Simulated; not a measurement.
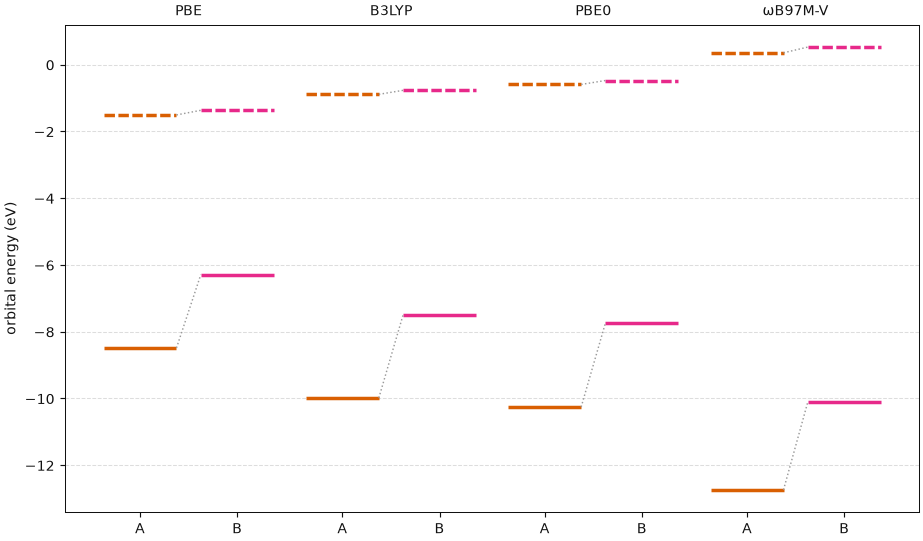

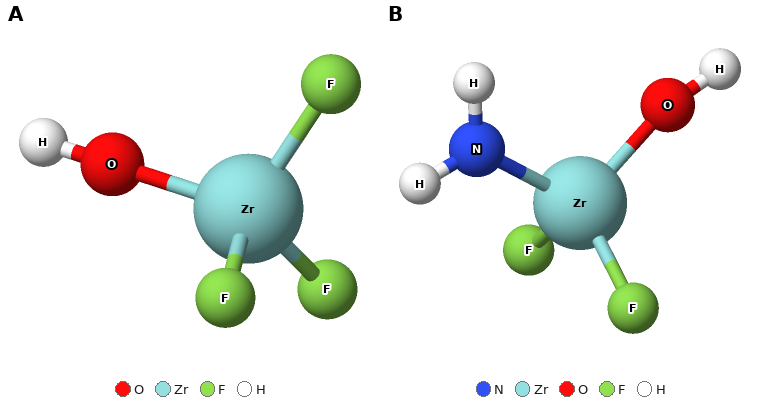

One change: A, ZrHOF₃ (SMILES [OH][Zr]([F])([F])[F]), becomes B, ZrNH₃OF₂ (SMILES [NH2][Zr]([OH])([F])[F]). F on Zr is replaced by NH₂. HOMO (solid) and LUMO (dashed) computed in def2-TZVPP at PBE0-D4/def2-TZVP geometries, both minima by their frequencies, gas phase. Empty levels above zero depend strongly on the basis.

Question: What does the change do to HOMO and LUMO?

Answer: PBE: the HOMO rises by 2.19 eV, the LUMO rises by 0.14 eV, and the separation goes from 6.98 to 4.92 eV. B3LYP: the HOMO rises by 2.49 eV, the LUMO rises by 0.12 eV, and the separation goes from 9.09 to 6.72 eV. PBE0: the HOMO rises by 2.52 eV, the LUMO rises by 0.12 eV, and the separation goes from 9.66 to 7.26 eV. ωB97M-V: the HOMO rises by 2.63 eV, the LUMO rises by 0.17 eV, and the separation goes from 13.09 to 10.63 eV.

Question: Do the functionals agree on the effect?

Answer: They agree on the direction for both levels; the HOMO shift lies between 2.19 and 2.63 eV and the LUMO shift between 0.12 and 0.17 eV, while the separations themselves differ by up to 6.1 eV between functionals.

Note: core potentials past krypton.
